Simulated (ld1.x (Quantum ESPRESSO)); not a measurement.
**Pseudopotential generation, with input and output: In**

- system: indium (In, Z = 49), core [Kr] 4d10, reference valence 5s1 5p2, valence charge 3.
- method: PAW potential, BP86, scalar-relativistic, made with ld1.x (Quantum ESPRESSO) 7.5

Outcome:

- outcome: ended with an error
- hardware: 1 CPU thread, shared host
- wall time: 0.65 s

Diagnosis:

The generator stopped with the message “new_paw_hamiltonian: negative rho”. In words: the spherical valence density built from the smooth waves and the augmentation charge turned negative at some radius.

Input file:
```
 &input
   title='In', zed=49., rel=1, dft='BP', iswitch=3,
   config='[Kr] 4d10 5s1 5p2 5d-2',
   nld=3, rlderiv=3.65, eminld=-3.0, emaxld=5.0, deld=0.02
 /
 &inputp
   pseudotype=3, lpaw=.true., tm=.true., lloc=-1, rcloc=3.25,
   nlcc=.false.,
   which_augfun='BESSEL', rmatch_augfun=1.20,
   file_pseudopw='In.UPF', file_wfcaegen='ae.wfc', file_wfcncgen='nc.wfc', file_beta='beta', file_chi='chi', file_wfcusgen='us.wfc'
 /
5
5S  1  0   1.00   0.00  1.55  1.95  0.0
5S  1  0   0.00   0.80  1.55  1.95  0.0
5P  2  1   2.00   0.00  2.60  3.35  0.0
5P  2  1   0.00   0.60  2.60  3.35  0.0
5D  3  2  -2.00  -0.10  2.65  3.00  0.0
 &test
   configts(1)='5s1 5p2'
 /
```

Run as:
```bash
ld1.x < In.in > In.out
```

Log:
```
     Program LD1 v.7.5

     !!!!!!!!!!!!!!!!!!! WARNING !!!!!!!!!!!!!!!!!!!!!!!
     Message from routine ld1_readin:
     US requires at least two energies per channel 5D
     !!!!!!!!!!!!!!!!!!!!!!!!!!!!!!!!!!!!!!!!!!!!!!!!!!!
     --------------------------- All-electron run ----------------------------

     In
     scalar relativistic calculation

     atomic number is 49.00
     dft =BP   lsd =0 sic =0 latt =0  beta=0.20 tr2=1.0E-14
     Exchange-correlation= BP
                           (   1   1   1   1   0   0   0)
     mesh =1241 r(mesh) = 100.30140 a.u. xmin = -7.00 dx = 0.01250
     1 Ry =  13.60569312 eV, c = 137.03599908

     n l     nl                  e(Ry)          e(Ha)          e(eV)
     1 0     1S 1( 2.00)     -2040.4291     -1020.2145    -27761.4521
     2 0     2S 1( 2.00)      -305.6161      -152.8080     -4158.1185
     2 1     2P 1( 6.00)      -274.3215      -137.1608     -3732.3345
     3 0     3S 1( 2.00)       -58.0997       -29.0498      -790.4863
     3 1     3P 1( 6.00)       -47.8523       -23.9261      -651.0631
     4 0     4S 1( 2.00)        -8.9260        -4.4630      -121.4445
     4 1     4P 1( 6.00)        -5.8722        -2.9361       -79.8951
     3 2     3D 1(10.00)       -31.9420       -15.9710      -434.5931
     4 2     4D 1(10.00)        -1.4939        -0.7469       -20.3250
     5 0     5S 1( 1.00)        -0.6892        -0.3446        -9.3768
     5 1     5P 1( 2.00)        -0.2477        -0.1238        -3.3698

     final scf error:  5.1E-15 reached in  30 iterations

     Etot =  -11765.027969 Ry,   -5882.513985 Ha, -160071.360133 eV

     Ekin =   12262.824892 Ry,    6131.412446 Ha,  166844.232304 eV
     Encl =  -28439.079574 Ry,  -14219.539787 Ha, -386933.389379 eV
     Eh   =    4732.292350 Ry,    2366.146175 Ha,   64386.117476 eV
     Exc  =    -321.065637 Ry,    -160.532819 Ha,   -4368.320534 eV

     normalization and overlap integrals

     s(1S/1S) =  1.000000  <r> =   0.0297  <r2> =    0.0012  r(max) =   0.0192
     s(2S/2S) =  1.000000  <r> =   0.1285  <r2> =    0.0195  r(max) =   0.1090
     s(2P/2P) =  1.000000  <r> =   0.1122  <r2> =    0.0154  r(max) =   0.0870
     s(3S/3S) =  1.000000  <r> =   0.3486  <r2> =    0.1390  r(max) =   0.3153
     s(3P/3P) =  1.000000  <r> =   0.3471  <r2> =    0.1399  r(max) =   0.3075
     s(4S/4S) =  1.000000  <r> =   0.8477  <r2> =    0.8137  r(max) =   0.7658
     s(4P/4P) =  1.000000  <r> =   0.9214  <r2> =    0.9716  r(max) =   0.8152
     s(3D/3D) =  1.000000  <r> =   0.3244  <r2> =    0.1250  r(max) =   0.2581
     s(4D/4D) =  1.000000  <r> =   1.1779  <r2> =    1.6653  r(max) =   0.9354
     s(5S/5S) =  1.000000  <r> =   2.5563  <r2> =    7.4913  r(max) =   2.1344
     s(5P/5P) =  1.000000  <r> =   3.5163  <r2> =   14.4850  r(max) =   2.7751

     ------------------------ End of All-electron run ------------------------

     --------------------- Generating PAW atomic setup --------------------

      Generating local potential from pseudized AE potential:
      Matching radius rcloc =   3.2500

      Local pseudo, rcloc= 3.265 Estimated cut-off energy=     2.28 Ry

      Computing core charge for PAW:

       r > 2.01 : true rho core
       r < 2.01 : rho core = a sin(br)/r    a=   2.13  b=   1.35

      Integrated core pseudo-charge :   4.11
      Wfc-us  5S rcutus= 1.931  Estimated cut-off energy=    11.44 Ry
      Wfc-us  5S rcutus= 1.931  Estimated cut-off energy=    13.44 Ry
      Wfc-us  5P rcutus= 3.347  Estimated cut-off energy=     6.89 Ry
      Wfc-us  5P rcutus= 3.347  Estimated cut-off energy=    10.47 Ry
      Wfc-us  5D rcutus= 3.029  Estimated cut-off energy=    11.05 Ry

     Required augmentation: BESSEL   radius:    1.200000
     Suggested rho cutoff for augmentation:  68.83 Ry

 %%%%%%%%%%%%%%%%%%%%%%%%%%%%%%%%%%%%%%%%%%%%%%%%%%%%%%%%%%%%%%%%%%%%%%%%%%%%%%
     Error in routine new_paw_hamiltonian (1):
     negative rho
 %%%%%%%%%%%%%%%%%%%%%%%%%%%%%%%%%%%%%%%%%%%%%%%%%%%%%%%%%%%%%%%%%%%%%%%%%%%%%%

     stopping ...
```

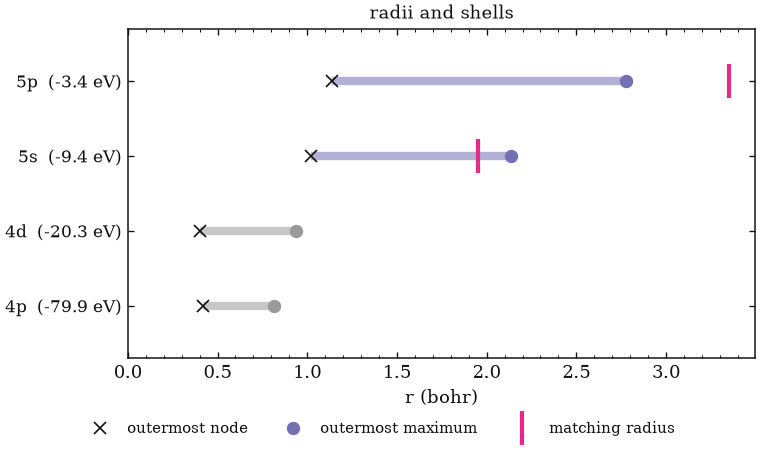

Fig. 1: Outer shells of the all-electron reference atom: each bar runs from the outermost node (or the nucleus) to the outermost maximum of u(r); the tick is the radius chosen for the pseudo-wave. Shells without a tick have no pseudo-wave of their own. Levels, nodes and maxima are from ld1.x, scalar-relativistic.

- Radii against the shells: 5s: 1.95 bohr, between node and maximum; 5p: 3.35 bohr, outside the maximum.
